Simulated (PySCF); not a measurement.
# C₂F₆O₃S: geometry relaxation

C₂F₆O₃S, SMILES O=S(=O)(OC(F)(F)F)C(F)(F)F, computed with PBE0-D3(BJ)/def2-SVP geometry optimisation from a GFN2-xTB Hessian, gas phase (PySCF 2.14.0).

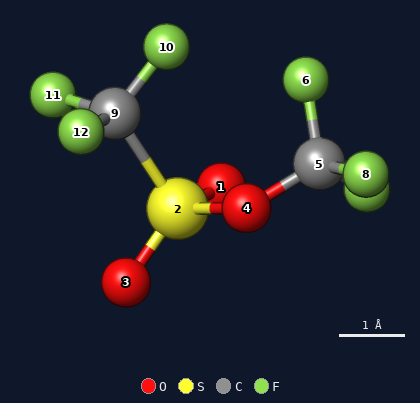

Fig. 1: The starting structure (ball-and-stick view, seen at a tilt; atoms are numbered from 1 in the order of the input).

Input file
```
{"job": {"kind": "geom", "xc": "PBE0", "basis": "def2-SVP", "d3": "d3bj", "grid": 1, "maxiter": 40}, "charge": 0, "multiplicity": 1}
O     -0.030023     0.104856    -1.786107
S     -0.379078    -0.679091    -0.669085
O     -0.629029    -2.059599    -0.771208
O      0.736861    -0.438903     0.537871
C      1.476173     0.671177     0.533895
F      0.741833     1.771533     0.667666
F      2.189196     0.806415    -0.577833
F      2.326186     0.642670     1.549235
C     -1.796527     0.125881     0.267986
F     -1.471546     1.369574     0.567249
F     -2.884709     0.124203    -0.482429
F     -2.025186    -0.550918     1.376221
```

The first line tells a small driver script what to run in PySCF; the rest is the geometry in Å.

Machine: 1 CPU thread, shared host.

Launch command:
```bash
OMP_NUM_THREADS=1 python <driver script> task.json out
```

Log
```
step      E/eV     max force
  0    -35299.33500   2.7281
  1    -35299.63817   0.4750
  2    -35299.66111   0.5838
  3    -35299.66843   0.8035
  4    -35299.69182   0.2857
  5    -35299.69570   0.2398
  6    -35299.70021   0.1069
  7    -35299.70157   0.1108
  8    -35299.70218   0.0912
  9    -35299.70009   0.2262
 10    -35299.70258   0.0798
 11    -35299.70275   0.0266
 12    -35299.70280   0.0145
```

Trajectory as extended XYZ (Å, eV, eV/Å), 9 of the 13 frames kept, from step=0 to step=12
```
12
Properties=species:S:1:pos:R:3:forces:R:3 step=0 energy=-35299.33500
O    -0.0300    0.1049   -1.7861    0.3390   1.4450  -1.6150
S    -0.3791   -0.6791   -0.6691   -0.9370   0.8260   1.1960
O    -0.6290   -2.0596   -0.7712   -0.1950  -2.0540   0.3810
O     0.7369   -0.4389    0.5379   -0.4780  -1.2080   0.1260
C     1.4762    0.6712    0.5339    1.7500   2.0900   0.1100
F     0.7418    1.7715    0.6677    0.6000  -0.0690  -0.0210
F     2.1892    0.8064   -0.5778   -0.0580  -0.2210   0.0880
F     2.3262    0.6427    1.5492   -0.3370  -0.4770  -0.0170
C    -1.7965    0.1259    0.2680   -0.4050   0.3220   0.1890
F    -1.4715    1.3696    0.5672   -0.8170  -0.5090  -0.1670
F    -2.8847    0.1242   -0.4824    0.3830  -0.1510  -0.0300
F    -2.0252   -0.5509    1.3762    0.1550   0.0060  -0.2390
12
Properties=species:S:1:pos:R:3:forces:R:3 step=2 energy=-35299.66111
O    -0.1261    0.2560   -1.7912    0.0010  -0.0930   0.1220
S    -0.4136   -0.6001   -0.6692   -0.1030   0.2640  -0.2080
O    -0.6367   -2.0119   -0.7496    0.0110  -0.1290  -0.0380
O     0.7513   -0.4261    0.4965    0.0840   0.1840  -0.0980
C     1.5789    0.6815    0.5242    0.0390   0.0780  -0.1610
F     0.8599    1.8000    0.5104    0.4680  -0.2150   0.0370
F     2.4106    0.6921   -0.5094   -0.3190   0.0010   0.4560
F     2.2638    0.6024    1.6444   -0.0830   0.1010  -0.2250
C    -1.8531    0.1164    0.2772   -0.2480   0.0320   0.2300
F    -1.6767    1.3991    0.5438   -0.1440  -0.5380  -0.1750
F    -2.9384   -0.0496   -0.4600    0.3520   0.1010   0.1410
F    -1.9655   -0.5720    1.3964   -0.0580   0.2130  -0.0810
12
Properties=species:S:1:pos:R:3:forces:R:3 step=3 energy=-35299.66843
O    -0.1522    0.2407   -1.7789    0.0860  -0.1780   0.2020
S    -0.4135   -0.6113   -0.6449   -0.3430  -0.1100  -0.3240
O    -0.5875   -2.0363   -0.7018    0.1050   0.1880  -0.0620
O     0.7098   -0.3670    0.5429    0.1520   0.3970  -0.0910
C     1.5944    0.7057    0.5275   -0.1610   0.1550  -0.3310
F     0.9686    1.8707    0.5858   -0.1230  -0.1940  -0.0550
F     2.3552    0.6934   -0.5446   -0.0530  -0.1120  -0.2600
F     2.3471    0.5756    1.5759    0.3020  -0.1610   0.7270
C    -1.8875    0.0836    0.2534    0.1560   0.1660   0.3750
F    -1.6672    1.3432    0.5517    0.0870   0.2130  -0.0030
F    -2.9464   -0.0050   -0.5070   -0.1680  -0.1770  -0.3850
F    -2.0667   -0.6053    1.3536   -0.0390  -0.1880   0.2070
12
Properties=species:S:1:pos:R:3:forces:R:3 step=4 energy=-35299.69182
O    -0.1649    0.2937   -1.7599   -0.0310  -0.0730   0.0670
S    -0.4265   -0.5954   -0.6578    0.0850  -0.0490   0.0280
O    -0.5829   -2.0171   -0.7691   -0.0060   0.0900   0.0120
O     0.7180   -0.3738    0.5237   -0.0010   0.1240  -0.0770
C     1.5992    0.6926    0.5224    0.0300  -0.0180   0.1280
F     0.9650    1.8515    0.5410   -0.0150  -0.0480  -0.0310
F     2.3953    0.6614   -0.5249   -0.0150  -0.0590  -0.0170
F     2.3118    0.5745    1.6204    0.0090  -0.0080  -0.0200
C    -1.8857    0.0787    0.2859   -0.0600   0.1570  -0.2310
F    -1.6851    1.3606    0.5000   -0.1000  -0.0240   0.0670
F    -2.9391   -0.0876   -0.4919    0.0540  -0.0280   0.1640
F    -2.0509   -0.5513    1.4236    0.0500  -0.0640  -0.0910
12
Properties=species:S:1:pos:R:3:forces:R:3 step=6 energy=-35299.70021
O    -0.1527    0.2996   -1.7647    0.0010  -0.0280   0.0440
S    -0.4237   -0.5804   -0.6585   -0.0550   0.0140  -0.0670
O    -0.5852   -2.0014   -0.7631    0.0040   0.0270  -0.0030
O     0.7060   -0.3576    0.5330    0.0380   0.0560   0.0040
C     1.6055    0.6915    0.5243   -0.0230  -0.0140  -0.0810
F     0.9802    1.8565    0.5075    0.0830  -0.0430  -0.0090
F     2.4103    0.6205   -0.5182   -0.0630   0.0150   0.0850
F     2.3075    0.5872    1.6282   -0.0110   0.0070   0.0030
C    -1.8933    0.0835    0.2779   -0.0050  -0.0070   0.0320
F    -1.7180    1.3633    0.5255   -0.0370  -0.0830  -0.0110
F    -2.9564   -0.0899   -0.4799    0.0810   0.0110   0.0400
F    -2.0260   -0.5849    1.4015   -0.0140   0.0440  -0.0370
12
Properties=species:S:1:pos:R:3:forces:R:3 step=8 energy=-35299.70218
O    -0.1584    0.3168   -1.7571   -0.0080   0.0140  -0.0140
S    -0.4286   -0.5710   -0.6582    0.0400  -0.0180   0.0260
O    -0.5808   -1.9920   -0.7716    0.0000   0.0020  -0.0050
O     0.6969   -0.3428    0.5387   -0.0140   0.0090  -0.0180
C     1.6118    0.6906    0.5209   -0.0070   0.0070   0.0860
F     1.0122    1.8663    0.4872   -0.0380   0.0300  -0.0130
F     2.4209    0.5957   -0.5114    0.0460  -0.0360  -0.0700
F     2.3045    0.5897    1.6327    0.0000  -0.0200   0.0020
C    -1.8995    0.0756    0.2818   -0.0270   0.0200  -0.0210
F    -1.7363    1.3566    0.5256   -0.0020  -0.0130   0.0170
F    -2.9570   -0.1079   -0.4806    0.0070   0.0000   0.0250
F    -2.0316   -0.5897    1.4057    0.0020   0.0070  -0.0160
12
Properties=species:S:1:pos:R:3:forces:R:3 step=9 energy=-35299.70009
O    -0.1614    0.3407   -1.7524   -0.0180   0.0300  -0.0330
S    -0.4324   -0.5587   -0.6634    0.0160  -0.0970   0.0140
O    -0.5685   -1.9809   -0.7915   -0.0080   0.0530   0.0070
O     0.6773   -0.3231    0.5465    0.0740   0.0700  -0.0160
C     1.6146    0.6913    0.5211    0.0790  -0.0120  -0.0270
F     1.0406    1.8814    0.4466    0.0880  -0.1710   0.0190
F     2.4436    0.5500   -0.4987   -0.1520   0.0340   0.1640
F     2.2871    0.5974    1.6487   -0.0790   0.0510  -0.1440
C    -1.9081    0.0675    0.2841    0.0420  -0.0830   0.0170
F    -1.7457    1.3473    0.5256   -0.0340   0.0770   0.0520
F    -2.9736   -0.1232   -0.4630    0.0100   0.0010   0.0060
F    -2.0193   -0.6018    1.4098   -0.0190   0.0460  -0.0590
12
Properties=species:S:1:pos:R:3:forces:R:3 step=10 energy=-35299.70258
O    -0.1613    0.3277   -1.7525    0.0050   0.0040  -0.0040
S    -0.4274   -0.5642   -0.6555   -0.0210   0.0220   0.0090
O    -0.5733   -1.9854   -0.7735    0.0020  -0.0120  -0.0030
O     0.6915   -0.3316    0.5452   -0.0100  -0.0110   0.0140
C     1.6167    0.6918    0.5196    0.0040  -0.0320  -0.0730
F     1.0271    1.8717    0.4604    0.0120   0.0140   0.0000
F     2.4315    0.5674   -0.5094   -0.0180   0.0190   0.0410
F     2.3011    0.6009    1.6358    0.0150   0.0010   0.0190
C    -1.9054    0.0726    0.2835    0.0280  -0.0260   0.0000
F    -1.7473    1.3499    0.5457    0.0170   0.0270  -0.0090
F    -2.9579   -0.1070   -0.4842   -0.0390   0.0160  -0.0290
F    -2.0413   -0.6059    1.3984    0.0060  -0.0230   0.0350
12
Properties=species:S:1:pos:R:3:forces:R:3 step=12 energy=-35299.70280
O    -0.1616    0.3278   -1.7531   -0.0020   0.0030  -0.0010
S    -0.4286   -0.5646   -0.6568    0.0010  -0.0020   0.0020
O    -0.5723   -1.9861   -0.7753   -0.0020   0.0020  -0.0020
O     0.6888   -0.3304    0.5456    0.0020   0.0030  -0.0050
C     1.6156    0.6918    0.5191    0.0050   0.0020  -0.0030
F     1.0289    1.8737    0.4593    0.0060  -0.0130  -0.0020
F     2.4321    0.5673   -0.5073   -0.0090  -0.0020   0.0090
F     2.2986    0.6007    1.6372   -0.0010  -0.0010  -0.0040
C    -1.9050    0.0712    0.2835    0.0030  -0.0050  -0.0020
F    -1.7433    1.3490    0.5432    0.0060   0.0110   0.0050
F    -2.9607   -0.1057   -0.4816   -0.0070   0.0050  -0.0030
F    -2.0383   -0.6068    1.3996   -0.0010  -0.0020   0.0040
```

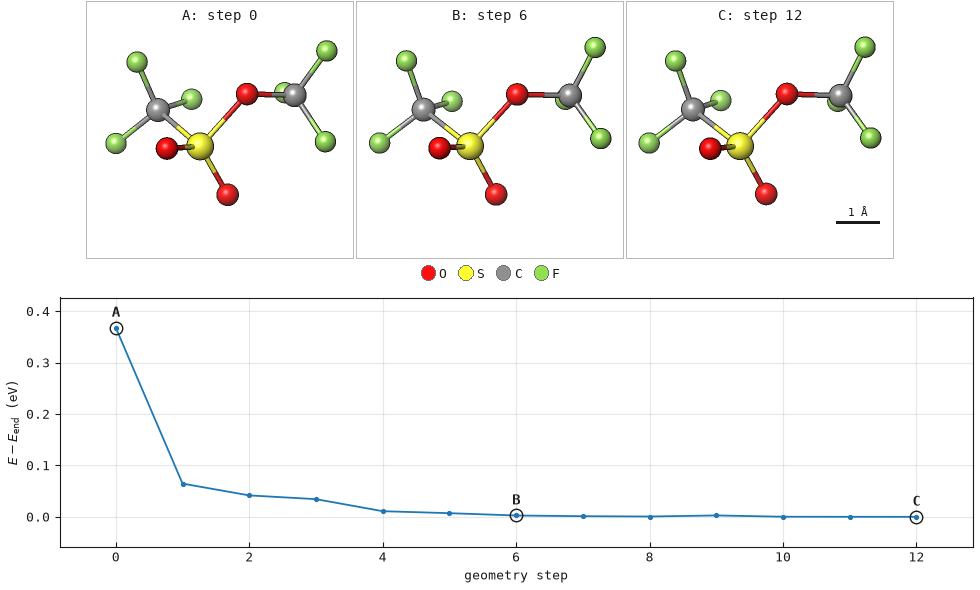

Fig. 2: Frames of the relaxation (ball-and-stick view, seen at a tilt) above the curves, on which the letters mark them (steps are counted from 0).

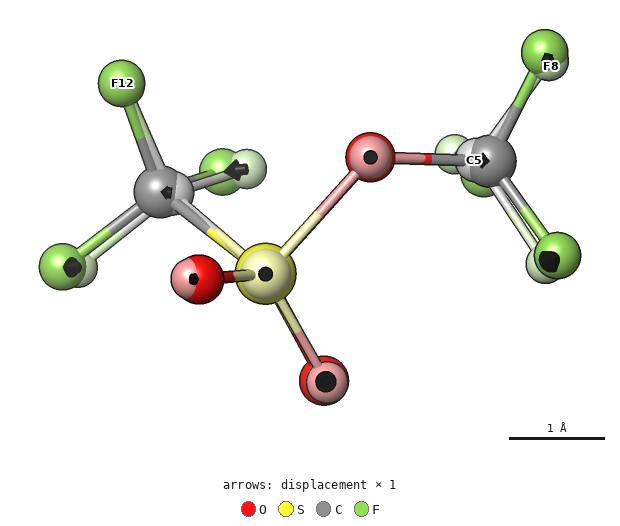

Fig. 3: Start (faint) and end (solid) with the displacements as black arrows, at true length (ball-and-stick view, seen at a tilt). The two geometries are laid on each other by the best rigid fit. The energy falls by 0.368 eV in 12 geometry steps. Largest force component: 2.1 eV/Å at the start, 0.013 eV/Å at the end. The largest move after the best rigid fit is that of F6, 0.37 Å. By element the largest moves are F 0.37 Å, O 0.26 Å, C 0.14 Å, S 0.13 Å. Distances before and after: O4–C5 1.334 → 1.380 Å, O1–S2 1.409 → 1.439 Å, S2–O3 1.407 → 1.434 Å, S2–C9 1.880 → 1.862 Å. Among the angles that change: S2–O4–C5 119.4° → 122.9°, O4–C5–F8 109.6° → 106.4°, O3–S2–O4 108.3° → 105.5°. (Atoms are counted from 1 in the order of the input.)

Results in brief

- outcome: converged
- total energy: −1297.240162 hartree
- wall time: 3.9 min
- peak memory: 0.77 GiB

Hardware: one thread of Arm Neoverse V1. The machine was shared with other jobs.
